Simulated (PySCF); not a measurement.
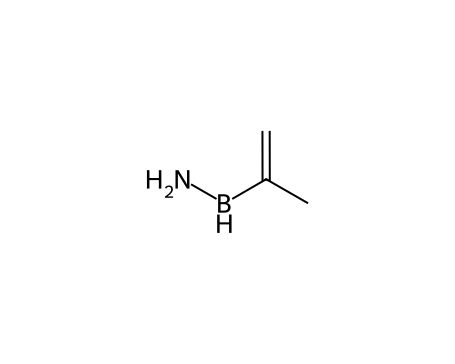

Skeletal drawing of a molecule.

**Transcribe the drawing into SMILES.**

C=C(C)BN

**What is the molecular formula?**

C3H8BN.

The parts below concern this one geometry. Atoms keep their numbers from picture to picture. Computed geometry: GFN2-xTB optimisation. No frequency run is at hand to confirm it as a minimum.

Shape

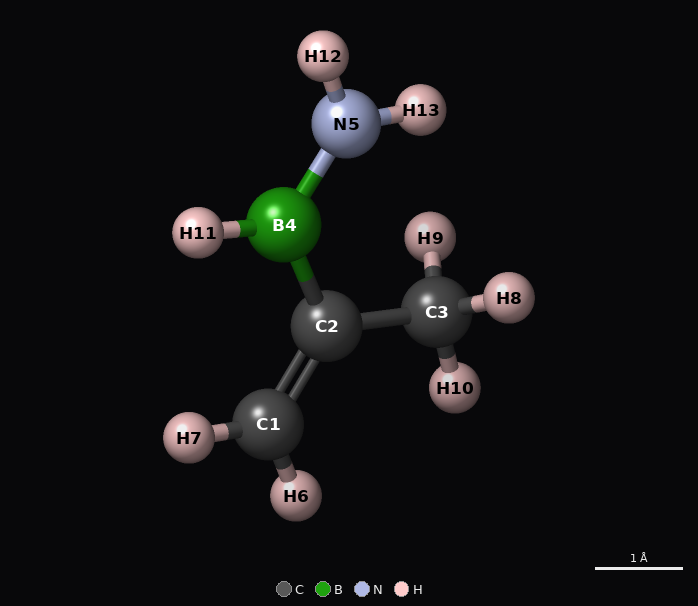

Numbered structure. No frequency run is at hand to confirm it as a minimum.

What are the angles C2–C1–H6, C2–C1–H7, C1–C2–C3, C1–C2–B4, C3–C2–B4, C2–C3–H8, C2–C3–H9, C2–C3–H10, C2–B4–N5, C2–B4–H11, N5–B4–H11, B4–N5–H12, B4–N5–H13?

```
    angle  degrees
 C2–C1–H6    122.8
 C2–C1–H7    121.5
 C1–C2–C3    119.4
 C1–C2–B4    121.3
 C3–C2–B4    119.3
 C2–C3–H8    110.2
 C2–C3–H9    110.2
C2–C3–H10    111.4
 C2–B4–N5    120.4
C2–B4–H11    121.1
N5–B4–H11    118.5
B4–N5–H12    123.9
B4–N5–H13    123.5
```

Charges

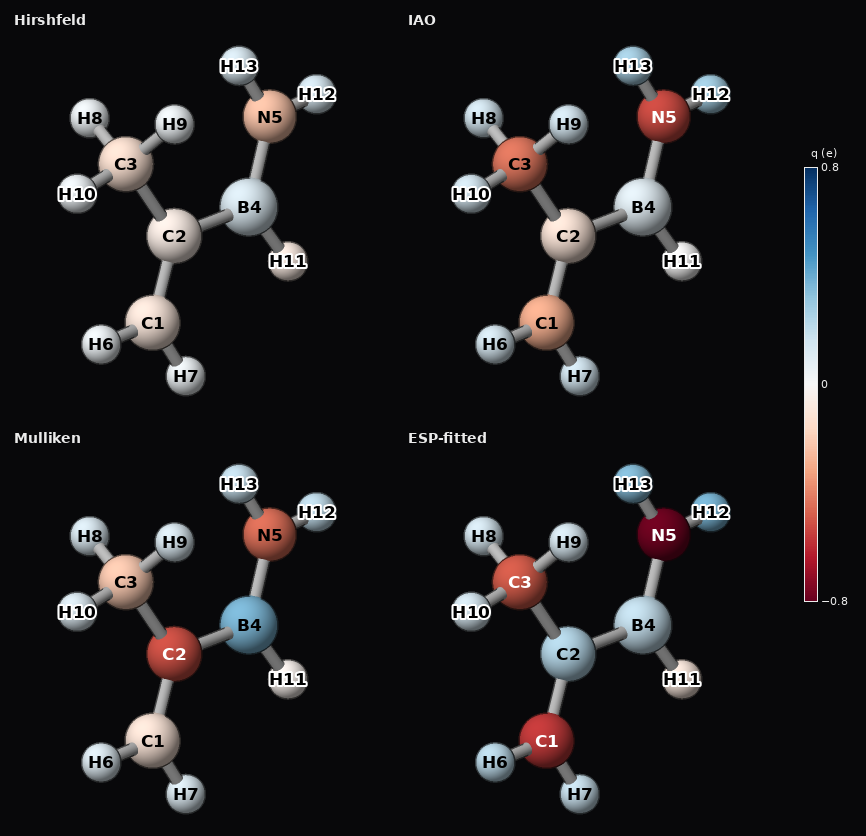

Atomic charges of one calculation by 4 schemes, on one colour scale. No frequency run is at hand to confirm it as a minimum. Computed with PBE0/pcSseg-1 (PySCF 2.14.0).

**Which scheme gives the most polar picture (largest mean size of the charges)?**

The ESP-fitted charges are the largest in size here, and the Hirshfeld charges the smallest.

**On which atom do the schemes disagree most?**

On C2 (from −0.51 to 0.23 e).

List the charges (e), one line for each set of equivalent atoms. Atoms whose distances differ by more than 0.02 Å in this geometry are listed apart.

```csv
atom,Hirshfeld,IAO,Mulliken,ESP-fitted
C1,−0.09,−0.28,−0.10,−0.56
C2,−0.06,−0.10,−0.51,0.23
C3,−0.12,−0.42,−0.21,−0.49
B4,0.11,0.09,0.36,0.19
N5,−0.23,−0.52,−0.44,−0.78
H6,0.04,0.14,0.10,0.21
H7,0.04,0.14,0.11,0.18
H8,0.04,0.14,0.12,0.13
H9,0.04,0.14,0.12,0.13
H10,0.04,0.14,0.11,0.14
H11,−0.07,−0.01,−0.03,−0.08
H12,0.13,0.27,0.20,0.36
H13,0.12,0.26,0.18,0.34
```

NMR shielding

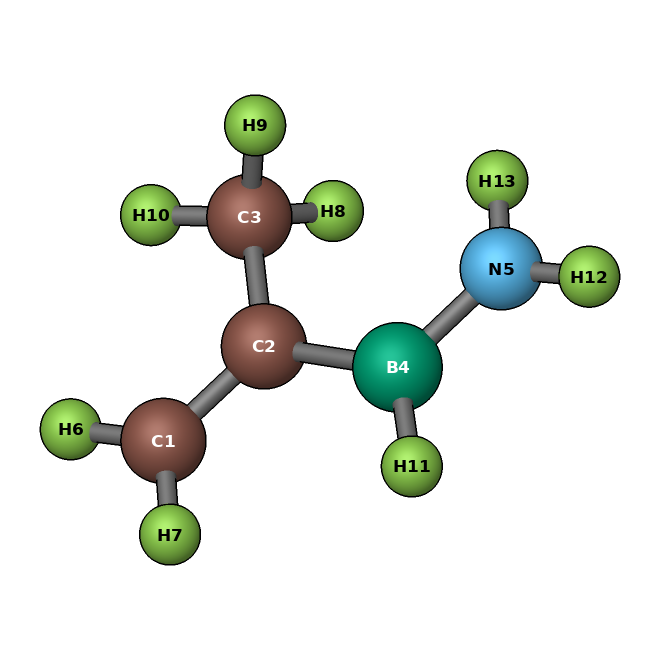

No frequency run is at hand to confirm it as a minimum. Method: GIAO PBE0/pcSseg-1 NMR shielding, non-relativistic, gas phase (PySCF 2.14.0). Principal shieldings σ11 ≤ σ22 ≤ σ33, span Ω = σ33 − σ11, skew κ = 3(σiso − σ22)/Ω.

Give the shielding tensors of the N atoms.

```csv
atom,σ11,σ22,σ33,σiso,Ω,κ
N5,64.3,189.9,219.6,157.9,155.3,−0.62
```

Shieldings and span in ppm.

Quadrupole coupling

No frequency run is at hand to confirm it as a minimum. Electric field gradients from the ground-state density, B3LYP/pcJ-1 (PySCF 2.14.0), non-relativistic apart from any core potentials.

Give the largest field-gradient component, the quadrupole coupling constant and the asymmetry for 11B at B4 (Q = 40.59 mb), 14N at N5 (Q = 20.44 mb), 2H at H6 (Q = 2.86 mb), 2H at H7 (Q = 2.86 mb).

```tsv
atom	V_zz (a.u.)	e²qQ/h (MHz)	η
B4	0.397	3.78	0.15
N5	−0.596	−2.86	0.78
H6	0.318	0.214	0.06
H7	0.325	0.218	0.05
```

Mulliken values depend strongly on the basis set and can even reverse the polarity of a bond. The geometry is semi-empirical. Around B such bond lengths and angles can be off by a tenth of an ångström or more and by several degrees, and values that hang on the shape move with them.

Wall-clock times with 13 atoms in the input: PBE0/pcSseg-1 NMR shielding, 8.3 s; B3LYP/pcJ-1 indirect spin-spin coupling, 21 s. They ran on one thread (processor not recorded). This isn't a like-for-like benchmark.
